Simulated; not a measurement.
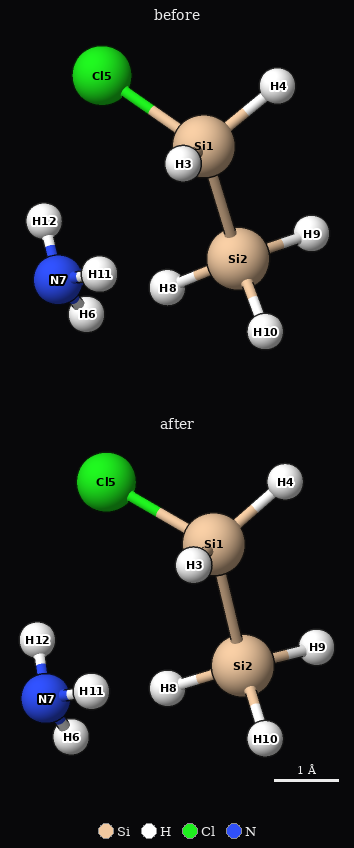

The structure of Si2NH8Cl before (top) and after (bottom) a relaxation, at one scale.

The picture is a ball-and-stick view, seen from a free direction.

The run was meant to prepare an end point of a later path (reaction) calculation, from a guessed geometry; whether the relaxed structure still is that end point isn't judged here.

Theory: UKS B3LYP-D4/cc-pVDZ. Settings: collinear spin; force threshold 0.03 eV/Å; at most 50 steps.

Q: Describe what moved and what it gained.

A: The energy falls by 3.81 kcal/mol in 5 geometry steps. The largest force component goes from 1.3 to 0.026 eV/Å. H6 moves most after the best rigid fit: 0.33 Å. By element the largest moves are H 0.33 Å, N 0.25 Å, Si 0.24 Å, Cl 0.08 Å. Some distances before and after: Si1–Si2 2.259 → 2.362 Å, Si1–H4 1.500 → 1.494 Å, Si1–Cl5 2.119 → 2.114 Å. Bond angles that change, for instance: Si2–Si1–H3 117.4° → 112.9°, Si2–Si1–H4 108.0° → 112.2°, Si1–Si2–H8 113.6° → 110.4°. The run took 31 s on 4 threads of Arm Neoverse N1, on a shared host, peak memory 0.37 GiB.
